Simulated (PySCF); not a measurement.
# C$_{6}$H$_{4}$F$_{2}$ (SMILES Fc1ccc(F)cc1): what the fields show

```xyz
12

F     2.6702    0.3147   -0.3385
C     1.3515    0.1590   -0.1749
C     0.5483    1.2875   -0.0634
C    -0.8252    1.1259    0.1101
C    -1.3510   -0.1593    0.1663
F    -2.6698   -0.3150    0.3295
C    -0.5478   -1.2877    0.0548
C     0.8257   -1.1262   -0.1186
H     1.0004    2.2792   -0.1140
H    -1.4896    1.9866    0.2014
H    -1.0000   -2.2794    0.1052
H     1.4900   -1.9869   -0.2102
```

Geometry: PBE0-D3(BJ)/ma-def2-SVP.

All numbers below come from DFT single point, gas phase, functional wB97X in PySCF.

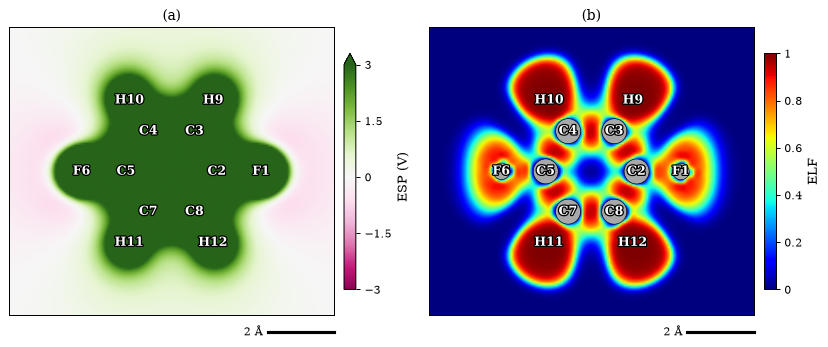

Figure 1. (a) electrostatic potential; (b) ELF on the molecular plane. Grey discs cover the atomic cores in the ELF map.

What does the map show?

Answer. The plane passes through F, C and H nuclei.
C–F (1.34 Å): the ELF peaks at about 0.85 between the atoms, as expected for a polar covalent bond.
C–C (1.39 Å): the ELF peaks at about 0.95 between the atoms (localised, covalent bonding).
C–H (1.09 Å): the ELF climbs to about 1 towards the hydrogen, as it does in any bond to H; a covalent bond by its length.
The ELF also peaks beside F1 and F6, away from the bonds: lone-pair regions.
In this plane, outside the dense part of the molecule, the potential is most negative (−0.6 V) near F1 and F6.

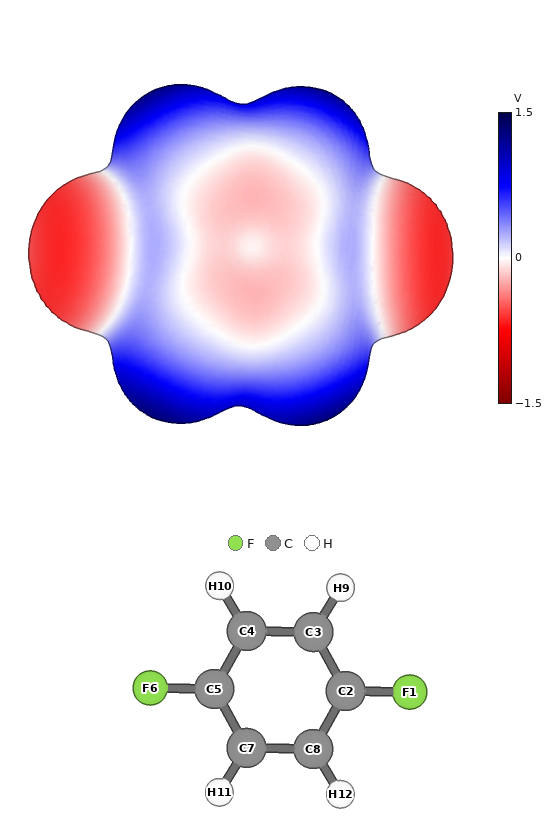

Figure 2. The electrostatic potential painted on the density surface at 0.002 e/bohr³, seen across its widest extent; red is negative and blue positive. The bare structure is drawn below in the same view.

Where is the surface potential most negative and most positive?

Answer. The most negative region (about −0.6 V) lies over F1 and F6, the most positive (about +1.3 V) over H9, H10, H11 and H12.

What dipole moment does the calculation give?

Answer. Its dipole moment is zero.

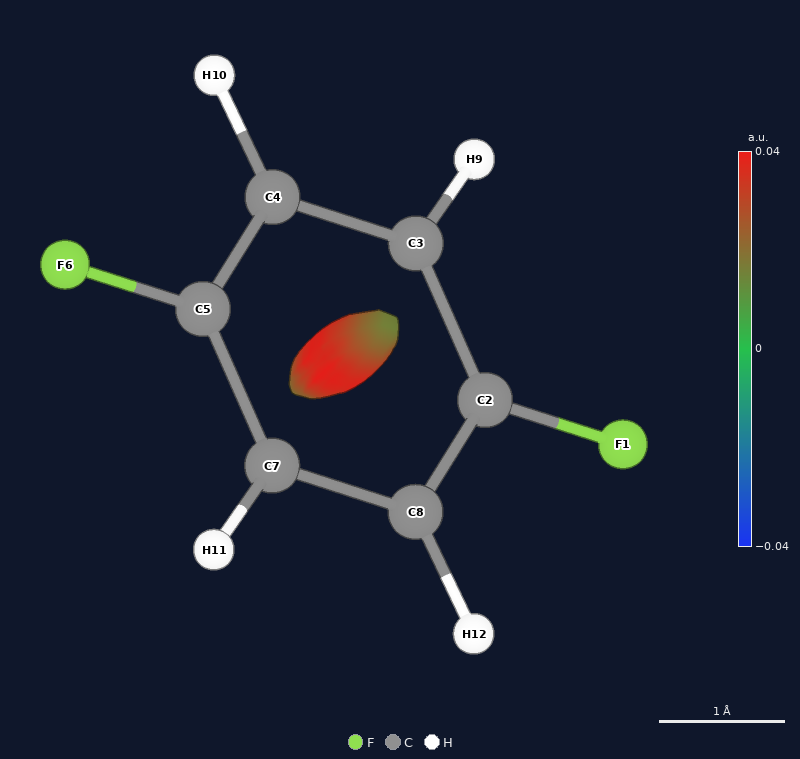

Figure 3. Non-covalent interaction (NCI) plot: the surface where the reduced density gradient is 0.6, for densities under 0.05 a.u., coloured by sign(λ₂)ρ; seen at a tilt.

Which non-covalent interactions does the plot reveal?

Answer. Inside the ring or cage of C2, C3, C4, C5, C7 and C8: steric crowding (red).

Cost: a run of the PySCF calculation behind this (12 atoms in its input) took 26 s of wall time on one thread of Arm Neoverse V1, with a peak memory of 1.2 GiB. The host was shared with other jobs, which can slow a run.
